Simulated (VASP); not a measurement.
# Density of states by layer: Re(0001)

A slab of 8 layers with Re(0001) faces, relaxed. Computed with PBEsol in VASP (a plane-wave cutoff of 320 eV and 12 × 12 × 1 k-points). The curves give the density of states an atom of a layer. Energies come in steps of 0.2 eV.

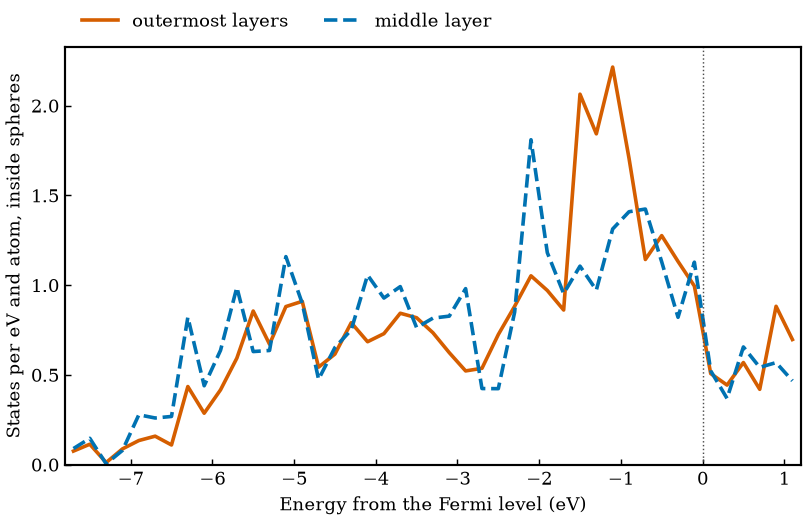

On average between −2 and 0 eV the outermost layers have 1.4 states per eV and atom, the middle layer 1.1. Between −4 and −2 eV the outermost layers have 0.75 states per eV and atom on average, the middle layer 0.88. Spin–orbit coupling is left out.

The run (VASP, SCF, PBEsol, Re, 8 atoms, k-mesh 12×12×1, cutoff 320 eV) took 44 s on 4 MPI ranks of Intel Xeon 6975P-C (Granite Rapids), shared host.
